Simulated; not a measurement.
# ZrPbO₃: crystal structure

ZrPbO₃, orthorhombic, space group Ima2 (No. 46), a = 8.101 Å, b = 5.843 Å and c = 5.838 Å. The picture shows the structure after relaxing cell and atoms with LDA.

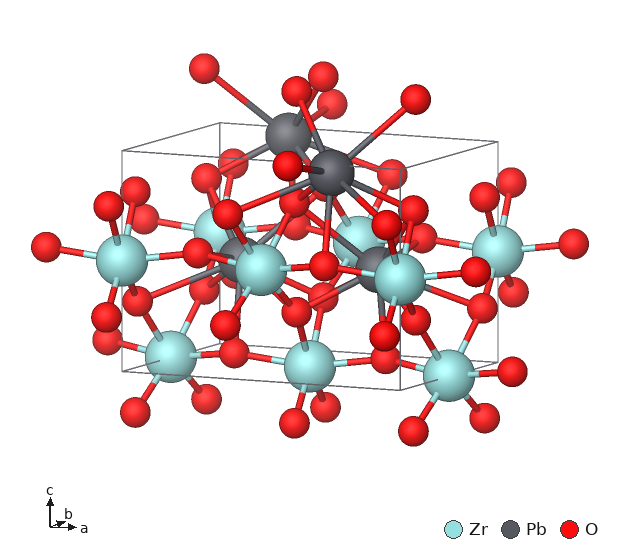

Thin lines mark the conventional cell. Atoms beyond the cell are drawn where they complete the neighbours of those inside.

Around each Zr lie six O, at the corners of a distorted octahedron, four at 2.02–2.08 Å and two at 2.16 Å. Around each Pb lie eight O, four at 2.44–2.65 Å and four at 2.93–2.94 Å. The ZrO₆ octahedra share corners with one another. The bonds link all atoms into one three-dimensional net.

The conventional cell holds 4 formula units in 276.3 Å³, which makes a density of 8.33 g/cm³.

Cost of the run (cell relaxation, LDA, ZrPbO3, 10 atoms, k-mesh 6×6×6, cutoff 420 eV): 23 s of wall time on 4 threads of Arm Neoverse V1, shared host.
